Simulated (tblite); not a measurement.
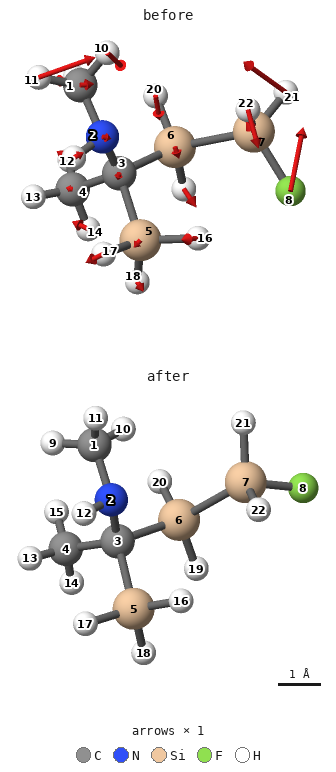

The structure of C3H14FNSi3 before (top) and after (bottom) a relaxation, at one scale. The red arrows give the displacements, at their true length.

A ball-and-stick model, seen face on.

The calculation used tblite 0.8.0, GFN2-xTB geometry optimisation, gas phase. 

**Describe what moved and what it gained.**

The energy falls by 0.917 eV in 275 geometry steps. The atom that moves furthest after the best rigid fit is H21 (1.77 Å). By element the largest moves are H 1.77 Å, F 1.69 Å, Si 0.38 Å, C 0.37 Å, N 0.24 Å. Some distances before and after: Si6–Si7 2.210 → 2.298 Å, C3–Si6 1.834 → 1.920 Å, Si7–F8 1.693 → 1.620 Å, C4–H14 1.139 → 1.087 Å. Bond angles that change, for instance: F8–Si7–H22 111.6° → 102.1°, Si6–Si7–H21 108.4° → 117.3°, N2–C3–Si6 115.1° → 107.8°. Among other motions, groups turn about Si6–Si7 by about 70°, C1–N2 by about 60°, C3–Si5 by about 25°. Cost: 2.9 s on 1 thread of Arm Neoverse V1, with other jobs on the host.
